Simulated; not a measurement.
# 75SiO₂–12Al₂O₃–12CaO (mol %) glass: pair distribution functions

A 75SiO₂–12Al₂O₃–12CaO (mol %) glass at 2.59 g/cm³. 125 atoms were melted at 4500 K with the pair potential of Pedone and co-workers (2006) and cooled to 300 K at 20 K/ps. After that cell and atoms were relaxed with revPBE, which took the density from 2.71 to 2.59 g/cm³. g(r) compares the number of pairs at each distance with that of a uniform spread of atoms, here smoothed by 0.09 Å. Other pairs aren't drawn.

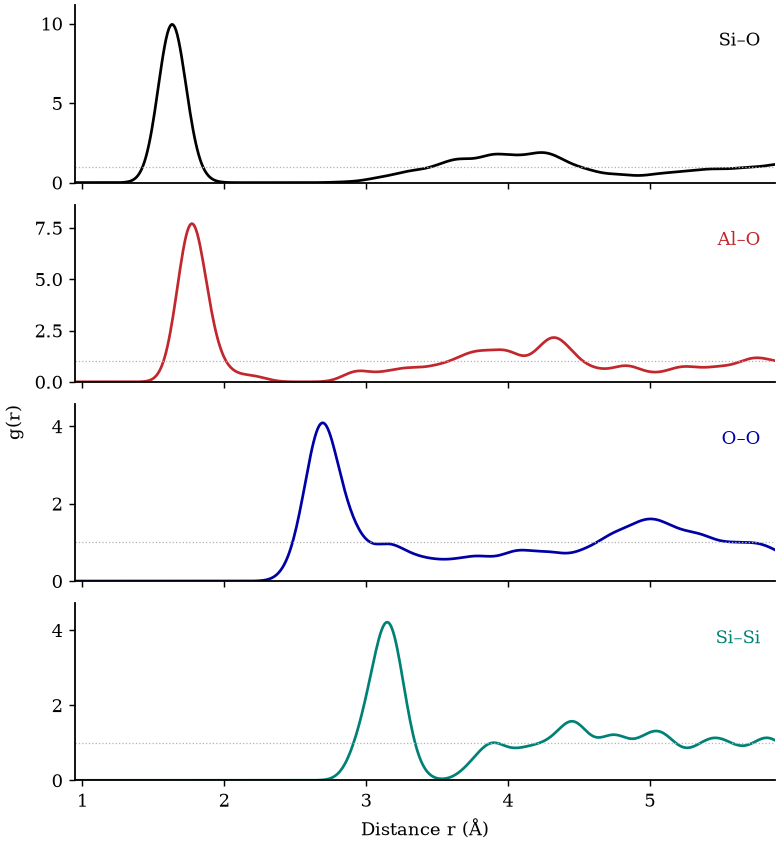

The Si–O bonds average 1.65 Å, with a spread of 0.04 Å, and no Si–O pair lies between 1.82 and 2.84 Å, so neighbours can be counted without a choice of cutoff: every Si atom has four. The first O–O peak is at 2.69 Å, 1.63 times the bond length; in a regular tetrahedron the edge is 1.63 times the distance from the centre to a corner. The Al–O bonds average 1.82 Å, with a spread of 0.11 Å, and no Al–O pair lies between 2.24 and 2.88 Å, so neighbours can be counted without a choice of cutoff: 4.20 for each Al atom on average. Real glass of this kind has fewer aluminium atoms without exactly four oxygens; some of these come from the fast quench. The curves end at 5.9 Å, half the width of the periodic box.

Values given without a source come from calculations.

The run (cell relaxation, revPBE, CaAl2Si6O16, 125 atoms, k-mesh 1×1×1, cutoff 420 eV) took 8 min on 4 threads of Arm Neoverse V1, shared host.
